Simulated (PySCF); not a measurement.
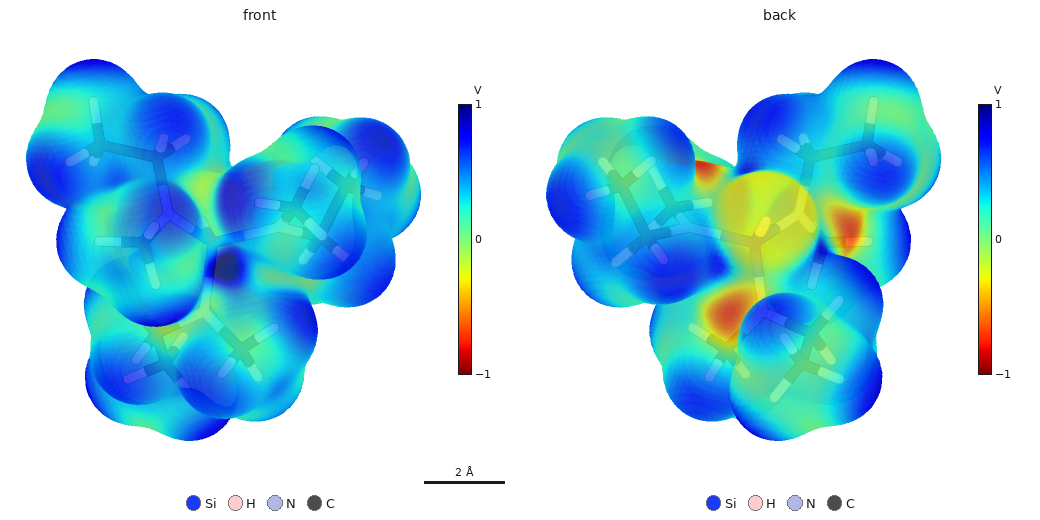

*C$_{9}$H$_{25}$N$_{3}$Si. The electrostatic potential painted on the density surface at 0.004 e/bohr³, seen from the front and from behind; red is negative and blue positive.*

Geometry: PBE0-D3(BJ)/def2-SVP.

Method: CAM-B3LYP/def2-SVPD, SCF density, gas phase in PySCF.

Input

```
{"job": {"kind": "uv", "xc": "CAM-B3LYP", "basis": "def2-SVPD", "ip": false, "nstates": 10}, "charge": 0, "multiplicity": 1}
Si     0.004101    -0.035981     0.249498
H     -0.073450    -0.190503     1.739296
N      1.670692    -0.096750    -0.224721
C      2.156497    -0.842766    -1.354205
C      2.646160     0.688126     0.499760
C      3.636082    -0.134522     1.313767
H      2.607549    -0.185617    -2.125602
H      2.922349    -1.591424    -1.077247
H      1.323739    -1.387135    -1.822808
H      3.199770     1.344856    -0.202908
H      2.105988     1.373270     1.176893
H      4.346681     0.517999     1.844653
H      3.106318    -0.747720     2.059059
H      4.223767    -0.812051     0.675773
N     -0.689103     1.489421    -0.196587
C     -0.090847     2.410468    -1.125005
C     -1.971355     1.869688     0.354155
C     -1.913929     3.023275     1.346754
H     -0.748811     2.604762    -1.996083
H      0.144191     3.391607    -0.670291
H      0.852416     1.992266    -1.504798
H     -2.672932     2.123079    -0.467320
H     -2.409894     0.986739     0.851573
H     -2.918403     3.265047     1.727564
H     -1.272552     2.764656     2.203570
H     -1.507373     3.936119     0.884874
N     -0.891071    -1.334600    -0.468196
C     -1.732771    -1.182636    -1.624782
C     -0.771315    -2.672126     0.069786
C     -2.020800    -3.175626     0.780717
H     -1.378594    -1.792299    -2.480736
H     -2.783097    -1.471158    -1.431875
H     -1.738517    -0.129856    -1.942608
H     -0.494064    -3.378625    -0.739064
H      0.076053    -2.688457     0.777239
H     -1.872986    -4.198177     1.161912
H     -2.268872    -2.521663     1.631129
H     -2.891066    -3.196487     0.107175
```

Command:

```sh
OMP_NUM_THREADS=2 python probes_run.py task.json out
```

Where is the surface potential most negative and most positive?

The most negative region (about −0.7 V) lies over N3, N15 and N27, the most positive (about +0.8 V) over the H and Si atoms.

What dipole moment does the calculation give?

Its dipole moment is 0.53 D.

Run time: the TDDFT CAM-B3LYP/def2-SVPD run behind this (38 atoms in its input) took 3.4 min on 2 threads of AMD EPYC 9R45, with a peak memory of 4.3 GiB. The host was shared with other jobs.
